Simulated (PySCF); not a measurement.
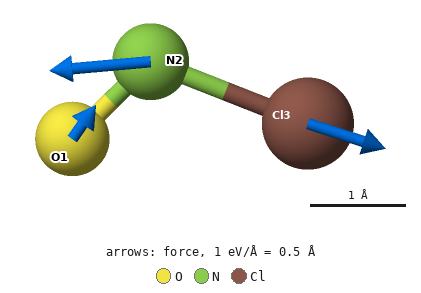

Starting geometry of NOCl with the computed forces as blue arrows. A ball-and-stick model, seen face on.

The start comes from GFN2-xTB. Its atoms were then displaced at random by about 0.01 Å.

Computed with PBE0-D3(BJ)/def2-SVP geometry optimisation, gas phase in PySCF 2.14.0, density-fitted response routines. 

**Is this structure relaxed? If not, where do the atoms go?**

It isn't relaxed: the largest force vector, on N2, is 2.15 eV/Å. The final displacements follow the starting forces only in part (cosine between the two patterns 0.83). Cl3 moves most after the best rigid fit: 0.11 Å. Largest moves by element: Cl 0.11 Å, N 0.07 Å, O 0.04 Å. Some distances before and after: N2–Cl3 1.778 → 1.961 Å, O1–N2 1.159 → 1.130 Å. After 4 geometry steps the energy has fallen by 0.156 eV.

Time and hardware: the PBE0-D3(BJ)/def2-SVP geometry optimisation behind this (3 atoms in its input) needed 2.5 s (wall time) on one thread of Arm Neoverse V2, with a peak memory of 0.26 GiB. The host was shared, so the time is rough.
